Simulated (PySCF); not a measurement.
# FH7OSi3 (SMILES F[SiH2][SiH2]O[SiH3]): what the fields show

The calculation's input:

```
{"job": {"kind": "uv", "xc": "CAM-B3LYP", "basis": "def2-SVPD", "nstates": 8, "ntriplets": 3}, "charge": 0, "multiplicity": 1}
F     -3.152630    -1.657316     0.466011
Si    -2.227279    -0.345822     0.243709
Si    -0.052930    -1.065325     0.360269
O      0.815027     0.271257     0.041327
Si     2.085832     1.235219    -0.230503
H     -2.714864     0.556536     1.289834
H     -2.716705     0.165389    -1.038840
H      0.403661    -1.557734     1.668922
H      0.352481    -2.074208    -0.630400
H      1.499057     2.421891    -0.847848
H      3.009586     0.533949    -1.119151
H      2.699962     1.515477     1.064802
```

Command:

```sh
OMP_NUM_THREADS=1 python probes_run.py task.json out
```

Geometry: GFN2-xTB.

These are results of CAM-B3LYP/def2-SVPD, SCF density, gas phase in PySCF, not measurements.

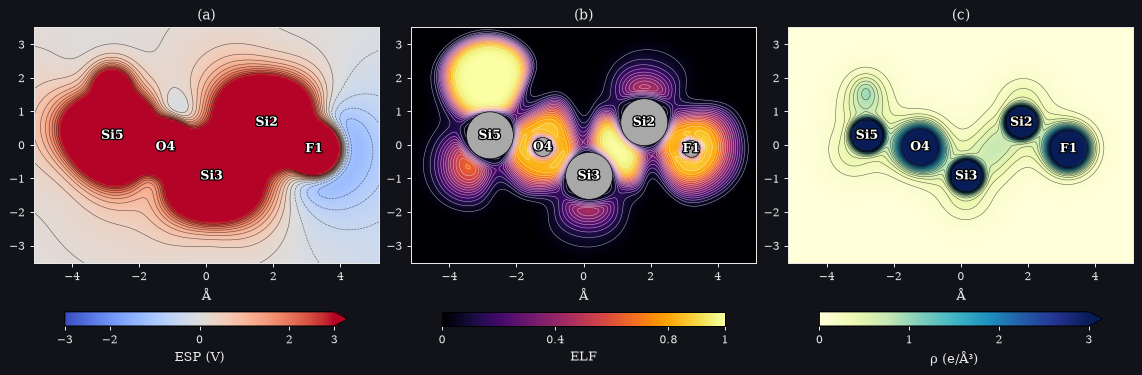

Figure 1. (a) electrostatic potential; (b) electron localisation function; (c) total electron density on the plane of atoms Si2, Si3 and O4. Grey discs cover the atomic cores in the ELF map.

**What does the map show?**

Atoms in the plane: F, Si and O.
Si–O (1.62 Å): the density is about 1.1 e/Å³ at the midpoint; the ELF peaks at about 0.85 between the atoms; a polar covalent bond.
Si–F (1.62 Å): ρ at the midpoint is about 1 e/Å³; the ELF peaks at about 0.85 in the valence shell of F, 0.6 Å from its nucleus, and is about 0.45 at the midpoint.
Si–Si (2.29 Å): the density is about 0.74 e/Å³ at the midpoint; the ELF peaks at about 1 between the atoms: localised, covalent bonding.
The ELF also peaks beside F1 and O4, away from the bonds: lone-pair regions.
In this plane, outside the dense part of the molecule, the potential is most negative (−1.3 V) near F1.

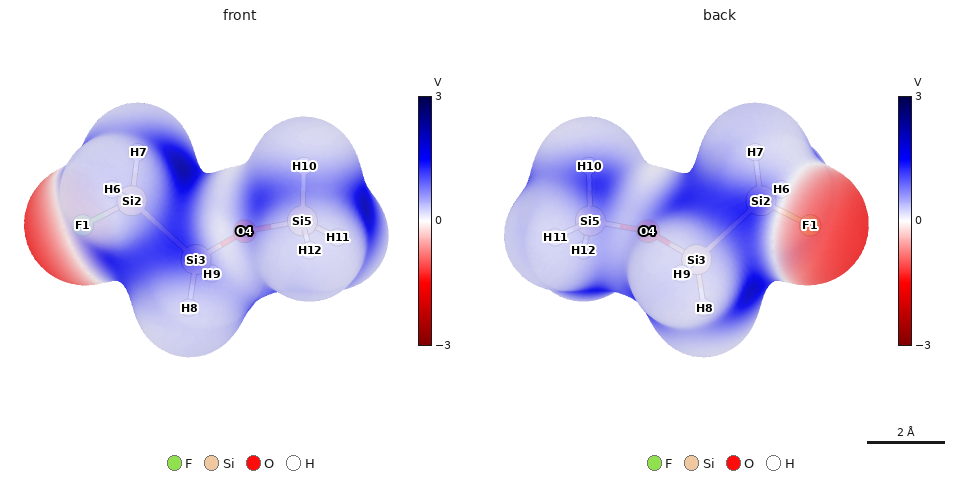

Figure 2. The electrostatic potential painted on the density surface at 0.002 e/bohr³, seen from the front and from behind; red is negative and blue positive.

**Describe the electrostatic potential map.**

The most negative region (about −1.2 V) lies over F1, the most positive (about +2.0 V) over Si2 and Si5.

**What dipole moment does the calculation give?**

Its dipole moment is 2.02 D.

The TDDFT CAM-B3LYP/def2-SVPD run behind this (12 atoms in its input) took 51 s of wall time on one thread of Arm Neoverse N1, with a peak memory of 0.74 GiB. The host was shared with other jobs.
